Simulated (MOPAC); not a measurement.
**CH3ClFNbS (SMILES [CH3][Nb]([F])(=[S])[Cl]) at PM7**

What is the vertical ionisation energy of CH3ClFNbS at PM7? 

The calculation is run with MOPAC 23.2.5.

4 further runs of the same task are left out: 4 set aside as unsound or not needed.

## Step 1: Starting point

The species is CH3ClFNbS (8 atoms), meant as a singlet with charge 0. As SMILES, `[CH3][Nb]([F])(=[S])[Cl]`. Geometry: optimised at PM7.

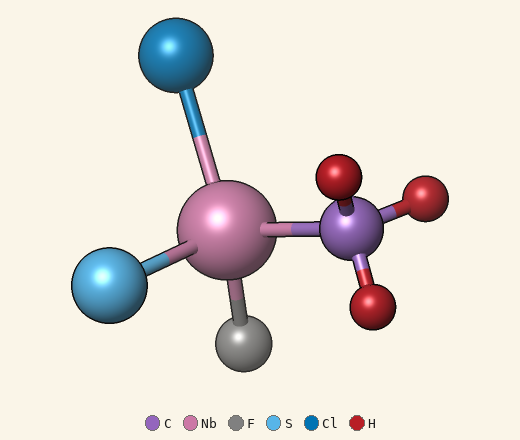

The structure, seen from a chosen angle (carbon purple, niobium pink, fluorine grey, sulfur blue, chlorine blue, hydrogen red).

## Step 2: Vibrational wavenumbers at PM7

input.mop reads:

```
FORCE THERMO PM7 AUX(PRECISION=6) T=10M THREADS=1
job CH3ClFNbS

C     -0.890302 +1    -0.169794 +1     0.573342 +1
Nb     0.965024 +1     0.078258 +1    -0.368183 +1
F      1.983658 +1    -1.418863 +1    -0.028240 +1
S      0.282189 +1    -0.291294 +1    -2.389443 +1
Cl     1.369533 +1     2.394797 +1    -0.433325 +1
H     -1.326794 +1    -1.199936 +1     0.476974 +1
H     -0.825813 +1     0.008652 +1     1.683460 +1
H     -1.690675 +1     0.528800 +1     0.212606 +1
```

The run is started by

```bash
$ mopac input.mop
```

input.out:

```text
MOPAC v23.2.5
PM7 CALCULATION RESULTS

 *  PM7        - The PM7 Hamiltonian to be used
 *  FORCE      - FORCE CALCULATION SPECIFIED
 *  THREADS=1  - MULTI-THREADING NOT USED
 *  AUX        - OUTPUT AUXILIARY INFORMATION
 *  THERMO     - THERMODYNAMIC QUANTITIES TO BE CALCULATED
FORCE THERMO PM7 AUX(PRECISION=6) T=10M THREADS=1
 job CH3ClFNbS

   ATOM   CHEMICAL          X               Y               Z
  NUMBER   SYMBOL      (ANGSTROMS)     (ANGSTROMS)     (ANGSTROMS)

     1       C         -0.89030200  *  -0.16979400  *   0.57334200  *
     2      Nb          0.96502400  *   0.07825800  *  -0.36818300  *
     3       F          1.98365800  *  -1.41886300  *  -0.02824000  *
[... 4 lines of this table left out ...]
     8       H         -1.69067500  *   0.52880000  *   0.21260600  *

          CARTESIAN COORDINATES

    NO.       ATOM           X           Y           Z

     1         C         -0.8903     -0.1698      0.5733
     2        Nb          0.9650      0.0783     -0.3682
     3         F          1.9837     -1.4189     -0.0282
[... 4 lines of this table left out ...]
     8         H         -1.6907      0.5288      0.2126

           Empirical Formula: C H3 Nb F S Cl  =     8 atoms

      MOLECULAR POINT GROUP   :   C1

      RHF CALCULATION, NO. OF DOUBLY OCCUPIED LEVELS = 16

 ALL CONVERGERS ARE NOW FORCED ON
 SHIFT=10, PULAY ON, CAMP-KING ON
 AND ITERATION COUNTER RESET

          HEAT OF FORMATION =    -112.686454 KCALS/MOLE

          CARTESIAN COORDINATE DERIVATIVES

   NUMBER  ATOM         X            Y            Z

     1       C      0.007198     0.003039     0.001516
     2      Nb     -0.015035    -0.018900     0.022400
     3       F      0.014800     0.023456     0.010849
[... 4 lines of this table left out ...]
     8       H      0.011592     0.034545     0.015932

 DIPOLE           X         Y         Z       TOTAL
 POINT-CHG.    -4.056     0.070     0.666     4.111
 HYBRID         0.041     0.437    -0.664     0.796
 SUM           -4.016     0.507     0.002     4.048

          GRADIENT NORM =   0.07394

          TIME FOR SCF CALCULATION =    0.88

          TIME FOR DERIVATIVES     =    0.01

          MOLECULAR WEIGHT =  194.45

          ROTATIONAL CONSTANTS IN CM(-1)

          A =    0.07402514   B =    0.05163007   C =    0.04444136

           PRINCIPAL MOMENTS OF INERTIA IN UNITS OF 10**(-40)*GRAM-CM**2

          A =      378.1520   B =      542.1793   C =      629.8806

          ORIENTATION OF MOLECULE IN FORCE CALCULATION

    NO.       ATOM         X         Y         Z

     1          C      -2.1457    0.2807   -0.1422
     2         Nb      -0.0504    0.2807   -0.1422
     3          F       0.5216    2.0321   -0.1422
[... 4 lines of this table left out ...]
     8          H      -2.6096   -0.7005    0.1421

    FIRST DERIVATIVES WILL BE USED IN THE CALCULATION OF SECOND DERIVATIVES

          ESTIMATED TIME TO COMPLETE CALCULATION =       42.75 SECONDS

    FOR POINT-GROUP C1   THERE ARE   1 UNIQUE SYMMETRY FUNCTIONS.

 ALL CONVERGERS ARE NOW FORCED ON
 SHIFT=10, PULAY ON, CAMP-KING ON
 AND ITERATION COUNTER RESET

 ALL CONVERGERS ARE NOW FORCED ON
 SHIFT=10, PULAY ON, CAMP-KING ON
 AND ITERATION COUNTER RESET

 STEP:   1 TIME =     1.80 SECS, INTEGRAL =      1.80 TIME LEFT:    597.30

 ALL CONVERGERS ARE NOW FORCED ON
 SHIFT=10, PULAY ON, CAMP-KING ON
 AND ITERATION COUNTER RESET

 ALL CONVERGERS ARE NOW FORCED ON
 SHIFT=10, PULAY ON, CAMP-KING ON
 AND ITERATION COUNTER RESET

 STEP:   2 TIME =     1.77 SECS, INTEGRAL =      3.58 TIME LEFT:    595.53

 ALL CONVERGERS ARE NOW FORCED ON
 SHIFT=10, PULAY ON, CAMP-KING ON
 AND ITERATION COUNTER RESET

 ALL CONVERGERS ARE NOW FORCED ON
 SHIFT=10, PULAY ON, CAMP-KING ON
 AND ITERATION COUNTER RESET

 STEP:   3 TIME =     1.85 SECS, INTEGRAL =      5.43 TIME LEFT:    593.68

 ALL CONVERGERS ARE NOW FORCED ON
 SHIFT=10, PULAY ON, CAMP-KING ON
 AND ITERATION COUNTER RESET

 ALL CONVERGERS ARE NOW FORCED ON
 SHIFT=10, PULAY ON, CAMP-KING ON
 AND ITERATION COUNTER RESET

 STEP:   4 TIME =     1.80 SECS, INTEGRAL =      7.23 TIME LEFT:    591.88

 ALL CONVERGERS ARE NOW FORCED ON
 SHIFT=10, PULAY ON, CAMP-KING ON
 AND ITERATION COUNTER RESET

 ALL CONVERGERS ARE NOW FORCED ON
 SHIFT=10, PULAY ON, CAMP-KING ON
 AND ITERATION COUNTER RESET

 STEP:   5 TIME =     1.78 SECS, INTEGRAL =      9.01 TIME LEFT:    590.10

 ALL CONVERGERS ARE NOW FORCED ON
 SHIFT=10, PULAY ON, CAMP-KING ON
 AND ITERATION COUNTER RESET

 ALL CONVERGERS ARE NOW FORCED ON
 SHIFT=10, PULAY ON, CAMP-KING ON
 AND ITERATION COUNTER RESET

 STEP:   6 TIME =     1.84 SECS, INTEGRAL =     10.84 TIME LEFT:    588.27

 ALL CONVERGERS ARE NOW FORCED ON
 SHIFT=10, PULAY ON, CAMP-KING ON
 AND ITERATION COUNTER RESET

 ALL CONVERGERS ARE NOW FORCED ON
 SHIFT=10, PULAY ON, CAMP-KING ON
 AND ITERATION COUNTER RESET

 STEP:   7 TIME =     1.80 SECS, INTEGRAL =     12.65 TIME LEFT:    586.46

 ALL CONVERGERS ARE NOW FORCED ON
 SHIFT=10, PULAY ON, CAMP-KING ON
 AND ITERATION COUNTER RESET

 ALL CONVERGERS ARE NOW FORCED ON
 SHIFT=10, PULAY ON, CAMP-KING ON
 AND ITERATION COUNTER RESET

 STEP:   8 TIME =     1.77 SECS, INTEGRAL =     14.41 TIME LEFT:    584.70

 ALL CONVERGERS ARE NOW FORCED ON
 SHIFT=10, PULAY ON, CAMP-KING ON
 AND ITERATION COUNTER RESET

 ALL CONVERGERS ARE NOW FORCED ON
 SHIFT=10, PULAY ON, CAMP-KING ON
 AND ITERATION COUNTER RESET

 STEP:   9 TIME =     1.79 SECS, INTEGRAL =     16.20 TIME LEFT:    582.91

 ALL CONVERGERS ARE NOW FORCED ON
 SHIFT=10, PULAY ON, CAMP-KING ON
 AND ITERATION COUNTER RESET

 ALL CONVERGERS ARE NOW FORCED ON
 SHIFT=10, PULAY ON, CAMP-KING ON
 AND ITERATION COUNTER RESET

[... 2 lines left out ...]
 ALL CONVERGERS ARE NOW FORCED ON
[... 3 lines left out ...]
 ALL CONVERGERS ARE NOW FORCED ON
[... 5 lines left out ...]
 ALL CONVERGERS ARE NOW FORCED ON
[... 3 lines left out ...]
 ALL CONVERGERS ARE NOW FORCED ON
[... 5 lines left out ...]
 ALL CONVERGERS ARE NOW FORCED ON
[... 3 lines left out ...]
 ALL CONVERGERS ARE NOW FORCED ON
[... 5 lines left out ...]
 ALL CONVERGERS ARE NOW FORCED ON
[... 3 lines left out ...]
 ALL CONVERGERS ARE NOW FORCED ON
[... 5 lines left out ...]
 ALL CONVERGERS ARE NOW FORCED ON
[... 3 lines left out ...]
 ALL CONVERGERS ARE NOW FORCED ON
[... 5 lines left out ...]
 ALL CONVERGERS ARE NOW FORCED ON
[... 3 lines left out ...]
 ALL CONVERGERS ARE NOW FORCED ON
[... 5 lines left out ...]
 ALL CONVERGERS ARE NOW FORCED ON
[... 5 lines left out ...]
 ALL CONVERGERS ARE NOW FORCED ON
[... 3 lines left out ...]
 ALL CONVERGERS ARE NOW FORCED ON
[... 5 lines left out ...]
 ALL CONVERGERS ARE NOW FORCED ON
[... 3 lines left out ...]
 ALL CONVERGERS ARE NOW FORCED ON
[... 5 lines left out ...]
 ALL CONVERGERS ARE NOW FORCED ON
[... 3 lines left out ...]
 ALL CONVERGERS ARE NOW FORCED ON
[... 5 lines left out ...]
 ALL CONVERGERS ARE NOW FORCED ON
[... 3 lines left out ...]
 ALL CONVERGERS ARE NOW FORCED ON
[... 5 lines left out ...]
 ALL CONVERGERS ARE NOW FORCED ON
[... 3 lines left out ...]
 ALL CONVERGERS ARE NOW FORCED ON
[... 5 lines left out ...]
 ALL CONVERGERS ARE NOW FORCED ON
[... 3 lines left out ...]
 ALL CONVERGERS ARE NOW FORCED ON
[... 5 lines left out ...]
 ALL CONVERGERS ARE NOW FORCED ON
[... 3 lines left out ...]
 ALL CONVERGERS ARE NOW FORCED ON
[... 25 lines left out ...]
          HEAT OF FORMATION =    -112.686454 KCALS/MOLE
[... 35 lines left out ...]
           MASS-WEIGHTED COORDINATE ANALYSIS (NORMAL COORDINATES)
[... 35 lines left out ...]
 TRANSITION DIPOLE   0.0236         C 1 -- H 8         +33.4% (627.1%)      0.0%
[... 7 lines left out ...]
 TRANSITION DIPOLE   0.4504         C 1 -- H 8         +21.9% (280.1%)      0.7%
[... 7 lines left out ...]
 TRANSITION DIPOLE   0.4065         Nb2 -- Cl5         +24.5% (129.7%)      0.5%
[... 7 lines left out ...]
 TRANSITION DIPOLE   0.5397         C 1 -- H 7         +25.0% (293.1%)      0.1%
[... 7 lines left out ...]
 TRANSITION DIPOLE   0.5771         Nb2 -- S 4         +25.1% ( 74.1%)      0.1%
[... 7 lines left out ...]
 TRANSITION DIPOLE   0.3440         C 1 -- H 6         +24.2% (206.3%)     15.5%
[... 5 lines left out ...]
 VIBRATION          7    7A          ATOM PAIR     ENERGY CONTRIBUTION    RADIAL
 FREQUENCY           479.37         Nb2 -- Cl5         +66.6% (100.7%)     99.7%
 TRANSITION DIPOLE   4.0465         C 1 -- Nb2          +9.9% ( 38.9%)      4.8%
 TRAVEL (Ang.)       0.0795         Nb2 -- S 4          +9.8% ( 38.7%)      8.3%
 REDUCED MASS       22.2590         Nb2 -- F 3          +8.2% ( 35.4%)      3.0%
 EFFECTIVE MASS     48.8626
 FORCE CONSTANT      3.0137

 VIBRATION          8    8A          ATOM PAIR     ENERGY CONTRIBUTION    RADIAL
 FREQUENCY           622.10         Nb2 -- S 4         +50.5% ( 95.3%)     98.7%
 TRANSITION DIPOLE   3.4607         C 1 -- Nb2         +14.8% ( 51.5%)     55.0%
 TRAVEL (Ang.)       0.0755         C 1 -- H 7          +9.4% ( 41.1%)      5.2%
 REDUCED MASS       19.0236         C 1 -- H 8          +8.2% ( 38.3%)     30.7%
 EFFECTIVE MASS     43.0278
 FORCE CONSTANT      4.3377

 VIBRATION          9    9A          ATOM PAIR     ENERGY CONTRIBUTION    RADIAL
 FREQUENCY           715.37         C 1 -- Nb2         +29.5% (105.6%)     98.8%
 TRANSITION DIPOLE   1.4698         C 1 -- H 8         +22.1% ( 91.3%)     14.9%
 TRAVEL (Ang.)       0.1149         C 1 -- H 6         +22.0% ( 91.1%)     15.4%
 REDUCED MASS        7.1354         C 1 -- H 7         +21.9% ( 91.0%)     22.1%
 EFFECTIVE MASS     21.0205
 FORCE CONSTANT      2.1514

 VIBRATION         10   10A          ATOM PAIR     ENERGY CONTRIBUTION    RADIAL
 FREQUENCY           769.65         Nb2 -- F 3         +71.9% ( 96.3%)     99.9%
 TRANSITION DIPOLE   2.4768         C 1 -- H 8          +7.6% ( 31.4%)      7.1%
 TRAVEL (Ang.)       0.0827         C 1 -- H 6          +6.1% ( 28.0%)     13.1%
 REDUCED MASS       12.8052         C 1 -- Nb2          +4.4% ( 23.9%)     21.7%
 EFFECTIVE MASS     26.7826
 FORCE CONSTANT      4.4691

 VIBRATION         11   11A          ATOM PAIR     ENERGY CONTRIBUTION    RADIAL
 FREQUENCY           901.24         C 1 -- H 6         +39.8% ( 84.1%)     12.8%
 TRANSITION DIPOLE   0.7367         C 1 -- H 8         +28.8% ( 71.6%)     10.9%
 TRAVEL (Ang.)       0.2951         C 1 -- H 7         +16.1% ( 53.5%)      1.4%
 REDUCED MASS        0.8590         C 1 -- Nb2         +10.3% ( 42.7%)      0.2%
 EFFECTIVE MASS      6.2964
 FORCE CONSTANT      0.4111

 VIBRATION         12   12A          ATOM PAIR     ENERGY CONTRIBUTION    RADIAL
 FREQUENCY           926.47         C 1 -- H 7         +43.4% ( 88.3%)     13.6%
 TRANSITION DIPOLE   0.5872         C 1 -- H 8         +28.1% ( 71.1%)      8.4%
 TRAVEL (Ang.)       0.3181         C 1 -- H 6         +17.8% ( 56.5%)      2.8%
 REDUCED MASS        0.7191         C 1 -- Nb2          +9.7% ( 41.8%)      0.8%
 EFFECTIVE MASS      3.9621
 FORCE CONSTANT      0.3637

 VIBRATION         13   13A          ATOM PAIR     ENERGY CONTRIBUTION    RADIAL
 FREQUENCY          1233.17         C 1 -- H 8         +53.0% ( 62.2%)      0.0%
 TRANSITION DIPOLE   0.5339         C 1 -- H 6         +22.9% ( 40.9%)      8.3%
 TRAVEL (Ang.)       0.3650         C 1 -- H 7         +20.1% ( 38.3%)      8.5%
 REDUCED MASS        0.4103         C 1 -- Nb2          +4.0% ( 17.0%)      0.9%
 EFFECTIVE MASS      1.4696
 FORCE CONSTANT      0.3676

 VIBRATION         14   14A          ATOM PAIR     ENERGY CONTRIBUTION    RADIAL
 FREQUENCY          1233.85         C 1 -- H 6         +42.7% ( 55.8%)      1.3%
 TRANSITION DIPOLE   0.6164         C 1 -- H 7         +42.5% ( 55.7%)      1.1%
 TRAVEL (Ang.)       0.3652         C 1 -- H 8         +10.9% ( 28.3%)     42.4%
 REDUCED MASS        0.4098         C 1 -- Nb2          +4.0% ( 17.0%)      0.0%
 EFFECTIVE MASS      1.4678
 FORCE CONSTANT      0.3676

 VIBRATION         15   15A          ATOM PAIR     ENERGY CONTRIBUTION    RADIAL
 FREQUENCY          1350.55         C 1 -- H 7         +34.4% ( 54.8%)      1.2%
 TRANSITION DIPOLE   1.1239         C 1 -- H 8         +30.7% ( 51.7%)      1.6%
 TRAVEL (Ang.)       0.3404         C 1 -- H 6         +29.4% ( 50.6%)      1.4%
 REDUCED MASS        0.4309         C 1 -- Nb2          +5.5% ( 21.8%)     99.9%
 EFFECTIVE MASS      1.8816
 FORCE CONSTANT      0.4630

 VIBRATION         16   16A          ATOM PAIR     ENERGY CONTRIBUTION    RADIAL
 FREQUENCY          2594.58         C 1 -- H 7         +68.2% ( 85.0%)     99.7%
 TRANSITION DIPOLE   0.8274         C 1 -- H 6         +20.1% ( 46.2%)     89.2%
 TRAVEL (Ang.)       0.2217         C 1 -- H 8         +10.9% ( 34.1%)     78.8%
 REDUCED MASS        0.5287         C 1 -- Nb2          +0.8% (  9.2%)      0.0%
 EFFECTIVE MASS      1.4256
 FORCE CONSTANT      2.0968

 VIBRATION         17   17A          ATOM PAIR     ENERGY CONTRIBUTION    RADIAL
 FREQUENCY          2604.12         C 1 -- H 8         +53.9% ( 75.6%)     98.5%
 TRANSITION DIPOLE   0.8531         C 1 -- H 6         +44.1% ( 68.4%)     97.2%
 TRAVEL (Ang.)       0.2281         C 1 -- H 7          +1.2% ( 11.3%)     13.0%
 REDUCED MASS        0.4977         C 1 -- Nb2          +0.8% (  9.2%)      0.0%
 EFFECTIVE MASS      1.4301
 FORCE CONSTANT      1.9884

 VIBRATION         18   18A          ATOM PAIR     ENERGY CONTRIBUTION    RADIAL
 FREQUENCY          2704.03         C 1 -- H 6         +35.5% ( 57.2%)     95.7%
 TRANSITION DIPOLE   1.4085         C 1 -- H 8         +34.7% ( 56.6%)     95.5%
 TRAVEL (Ang.)       0.2754         C 1 -- H 7         +29.5% ( 52.2%)     94.4%
 REDUCED MASS        0.3287         C 1 -- Nb2          +0.2% (  4.6%)     99.8%
 EFFECTIVE MASS      1.1337
 FORCE CONSTANT      1.4161

      SYMMETRY NUMBER FOR POINT-GROUP C1  =  1

          SYSTEM IS A GROUND STATE

 job CH3ClFNbS

          MOLECULE IS NOT LINEAR

          THERE ARE 18 GENUINE VIBRATIONS IN THIS SYSTEM
          THIS THERMODYNAMICS CALCULATION IS LIMITED TO
          MOLECULES WHICH HAVE NO INTERNAL ROTATIONS

                    CALCULATED THERMODYNAMIC PROPERTIES
                                          *
   TEMP. (K)   PARTITION FUNCTION   H.O.F.    ENTHALPY  HEAT CAPACITY ENTROPY
                                   KCAL/MOL   CAL/MOLE    CAL/K/MOL  CAL/K/MOL

 298.00  VIB.     0.8378D+02                  2852.2348    16.5536    18.3710
         ROT.     0.4054D+06                   888.2803     2.9808    28.6408
         INT.     0.3396D+08                  3740.5151    19.5344    47.0118
[... 127 lines of this table left out ...]
         TOT.                     -110.014    7893.7289    27.7750    96.3997

   *: NOTE: HEATS OF FORMATION ARE RELATIVE TO THE
            ELEMENTS IN THEIR STANDARD STATE AT 298K
              (=  Standard Enthalpy of Formation).

            Hvib:  Zero-point energy is not included.
                   frequencies of less than zero cm-1 are not included.
            Hrot = (3/2)RT
            Htra = (3/2)RT + pV = (5/2)RT

            Heat capacity is Cp, not Cv

           FORCE CONSTANT IN CARTESIAN COORDINATES (Millidynes/A)

    ATOM   CHEMICAL       X               Y               Z
   NUMBER   SYMBOL  FORCE CONSTANT  FORCE CONSTANT  FORCE CONSTANT

      1       C        5.283110        5.383519        5.413297
      2      Nb        5.142773        9.265068        6.991764
      3       F        0.608187        5.132483        0.247350
[... 4 lines of this table left out ...]
      8       H        1.313740        3.019058        0.725695

 *                    *
 * JOB ENDED NORMALLY *
 *                    *

 TOTAL JOB TIME:            42.94 SECONDS

 == MOPAC DONE ==
```

Run time: 44 s. Hardware: 1 thread of Arm Neoverse N1, shared host.

(Part 1 of 2 ends here.)
